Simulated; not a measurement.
# Calculations on CH$_{6}$FPSi

### Relaxation

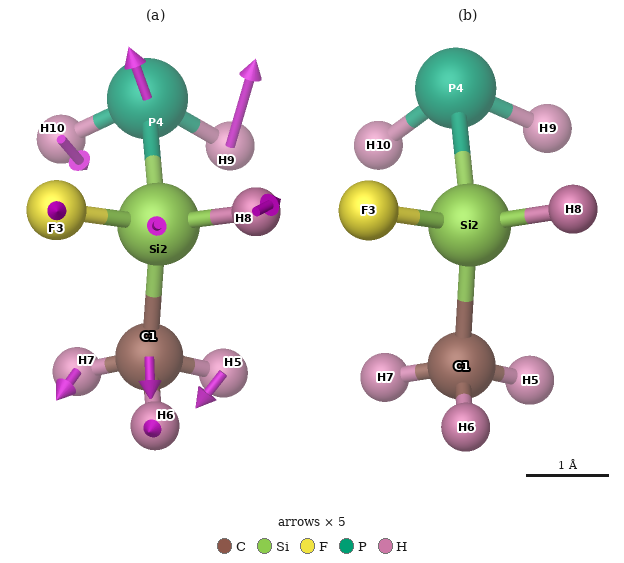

The structure of CH6FPSi before (left) and after (right) a relaxation, at one scale. The purple arrows give the displacements, 5 times their true length.

Style: ball-and-stick. Shown from a free direction.

The run was meant to prepare an end point of a later path (hydrogen shift) calculation, from a guessed geometry; whether the relaxed structure still is that end point isn't judged here.

The calculation used UKS B3LYP-D4/def2-SVP.

Input
```yaml
crystal:
  periodic: [false, false, false]
  atoms:
    - { symbol: C, position_ang: [0.0461, 1.2336, 0.0775] }
    - { symbol: Si, position_ang: [-0.3563, -0.4056, 0.7301] }
    - { symbol: F, position_ang: [0.5048, -0.6312, 2.0294] }
    - { symbol: P, position_ang: [0.2815, -1.9179, -0.7802] }
    - { symbol: H, position_ang: [-0.5785, 1.4722, -0.8594] }
    - { symbol: H, position_ang: [-0.2595, 2.0672, 0.7955] }
    - { symbol: H, position_ang: [1.0838, 1.4019, -0.1776] }
    - { symbol: H, position_ang: [-1.75, -0.5398, 1.0628] }
    - { symbol: H, position_ang: [-0.3966, -1.2939, -1.851] }
    - { symbol: H, position_ang: [1.5078, -1.4377, -1.0243] }
magnetization:
  spin_polarized: true
basis:
  gaussian: { orbitals: def2-SVP }
hamiltonian:
  xc: b3lyp
  dispersion: d4
relax:
  f_tol: 0.02
  max_steps: 50
```

Command:
```bash
dft run input.yaml --threads 2 --pin off --max-ram 3072MiB --backend cpu --events-out ev --progress --plain --runs-dir out
```

> Describe what moved and what it gained.

Over 8 accepted moves (10 points after the start) the energy falls by 9.10 kcal/mol. The largest force component goes from 2.8 to 0.0074 eV/Å. The line search rejected the trial steps at points 4, 8 of the run, counted from 0. The forces were under the threshold at step 6 (counted from 0), but the run went on from there. The largest move after the best rigid fit is that of H9, 0.24 Å. Largest moves by element: H 0.24 Å, P 0.14 Å, C 0.11 Å, Si 0.06 Å, F 0.06 Å. Among the contacts that change: P4–H10 1.339 → 1.431 Å, Si2–F3 1.575 → 1.636 Å, C1–Si2 1.810 → 1.870 Å, Si2–H8 1.439 → 1.491 Å. Among the angles between lasting bonds that change: C1–Si2–P4 107.8° → 115.0°, H5–C1–H6 102.4° → 108.2°, Si2–C1–H7 116.1° → 111.0°.

### Relaxation

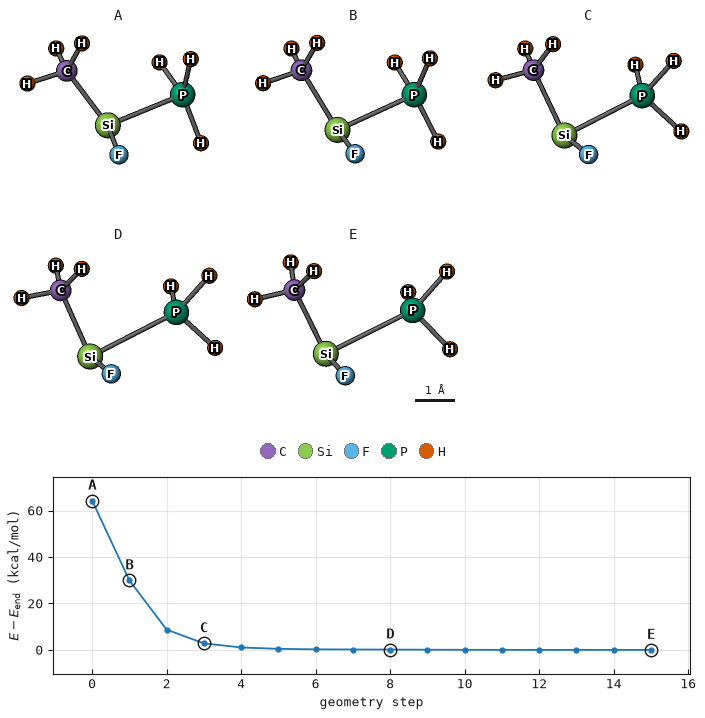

Frames of a relaxation of CH₆FPSi, marked on the history of the run. A ball-and-stick model, seen at a tilt.

The run was meant to prepare an end point of a later path (hydrogen shift) calculation, from a guessed geometry; whether the relaxed structure still is that end point isn't judged here.

All numbers below come from UKS B3LYP-D4/def2-SVP.

Input
```yaml
crystal:
  periodic: [false, false, false]
  atoms:
    - { symbol: C, position_ang: [0.0461, 1.2336, 0.0775] }
    - { symbol: Si, position_ang: [-0.3563, -0.4056, 0.7301] }
    - { symbol: F, position_ang: [0.5048, -0.6312, 2.0294] }
    - { symbol: P, position_ang: [0.2815, -1.9179, -0.7802] }
    - { symbol: H, position_ang: [-0.5785, 1.4722, -0.8594] }
    - { symbol: H, position_ang: [-0.2595, 2.0672, 0.7955] }
    - { symbol: H, position_ang: [1.0838, 1.4019, -0.1776] }
    - { symbol: H, position_ang: [-0.32654, -2.98566, -0.10925] }
    - { symbol: H, position_ang: [-0.3966, -1.2939, -1.851] }
    - { symbol: H, position_ang: [1.5078, -1.4377, -1.0243] }
magnetization:
  spin_polarized: true
basis:
  gaussian: { orbitals: def2-SVP }
hamiltonian:
  xc: b3lyp
  dispersion: d4
relax:
  f_tol: 0.02
  max_steps: 50
```

Launched with:
```bash
dft run input.yaml --threads 2 --pin off --max-ram 3072MiB --backend cpu --events-out ev --progress --plain --runs-dir out
```

Describe the path.

Answer. After 15 geometry steps the energy has fallen by 64.3 kcal/mol. The largest force component goes from 6 to 0.012 eV/Å. H10 moves most after the best rigid fit: 0.71 Å. By element the largest moves are H 0.71 Å, Si 0.51 Å, F 0.24 Å, C 0.21 Å, P 0.16 Å. Among the contacts that change: Si2–P4 2.230 → 2.598 Å, C1–Si2 1.810 → 1.927 Å, P4–H10 1.339 → 1.433 Å, Si2–F3 1.575 → 1.662 Å. Among the angles between lasting bonds that change: H8–P4–H10 139.3° → 97.6°, Si2–P4–H10 98.2° → 139.6°, H8–P4–H9 119.4° → 97.7°. The run took 62 s on 2 threads of Intel(R) Xeon(R) Platinum 8259CL CPU @ 2.50GHz (Skylake/Cascade Lake), on a shared host, peak memory 0.31 GiB. From step 0 to 1: Si2 moves most (0.19 Å), energy −34.3 kcal/mol. From step 1 to 3: H8 moves most (0.34 Å), energy −27.1 kcal/mol. From step 3 to 8: H10 moves most (0.26 Å), energy −2.67 kcal/mol. From step 8 to 15: H10 moves most (0.21 Å), energy −0.16 kcal/mol.

### Path

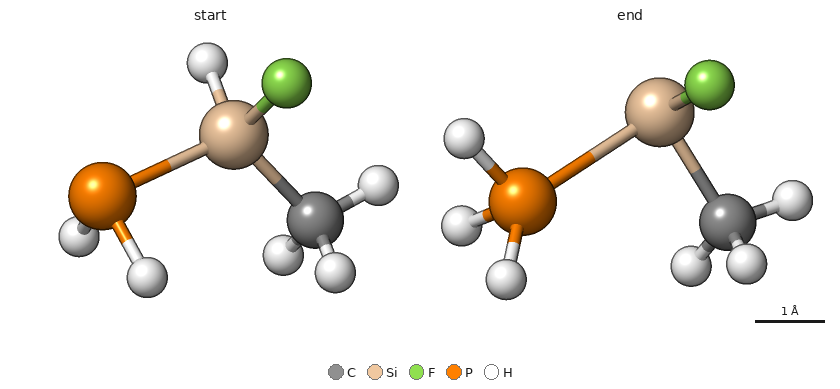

The two relaxed end points of a path for CH6FPSi. A ball-and-stick model, seen at a tilt.

Level of theory: UKS B3LYP-D4/def2-SVP.

Run with 7 movable images; climbing image; force threshold 0.05 eV/Å; iteration limit 40.

Start:
```xyz
10

C     0.0415    1.3418    0.0892
Si   -0.3270   -0.3942    0.6794
F     0.4837   -0.6303    2.0802
P     0.3131   -2.0471   -0.7416
H    -0.5089    1.5586   -0.8408
H    -0.2611    2.0816    0.8485
H     1.1172    1.4713   -0.1100
H    -1.7807   -0.5686    0.9626
H    -0.4878   -1.5069   -1.7991
H     1.4931   -1.3573   -1.1655
```

End:
```xyz
10

C     0.1525    1.6798    0.1763
Si   -0.8534    0.3019    1.0726
F     0.2253   -0.0825    2.2776
P    -0.0933   -1.5626   -0.5689
H    -0.1990    1.8441   -0.8575
H    -0.0272    2.6226    0.7251
H     1.2413    1.5085    0.1660
H    -0.4697   -2.8262   -0.0440
H    -0.9774   -1.5461   -1.6799
H     1.0839   -1.9906   -1.2645
```

### Predict the minimum-energy path and its barrier.

Forward barrier 305.6 kJ/mol, backward barrier 140.5 kJ/mol, with image 5 at the top; the reaction energy is +165.2 kJ/mol. A hydrogen atom shifts from one atom to another. Breaking: Si2–H8 (1.49 → 1.93 at the top → 3.34 Å). Forming: P4–H8 (3.08 → 1.60 at the top → 1.42 Å). The band is converged. At the top, the vibrational analysis gives one imaginary mode (1119i cm⁻¹), as a transition state must have.

Energies of the converged images:

```json
{"image": "0", "path (Å)": "0.00", "E (kJ/mol)": "0.0"}
{"image": "1", "path (Å)": "0.55", "E (kJ/mol)": "3.7"}
{"image": "2", "path (Å)": "1.10", "E (kJ/mol)": "25.2"}
{"image": "3", "path (Å)": "1.66", "E (kJ/mol)": "86.0"}
{"image": "4", "path (Å)": "2.21", "E (kJ/mol)": "210.1"}
{"image": "5", "path (Å)": "2.76", "E (kJ/mol)": "305.6"}
{"image": "6", "path (Å)": "3.41", "E (kJ/mol)": "213.8"}
{"image": "7", "path (Å)": "4.06", "E (kJ/mol)": "168.9"}
{"image": "8", "path (Å)": "4.72", "E (kJ/mol)": "165.2"}
```

The geometry at the top of the path:

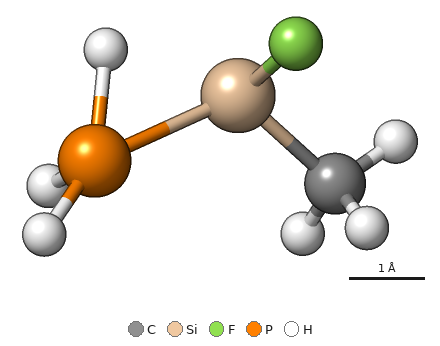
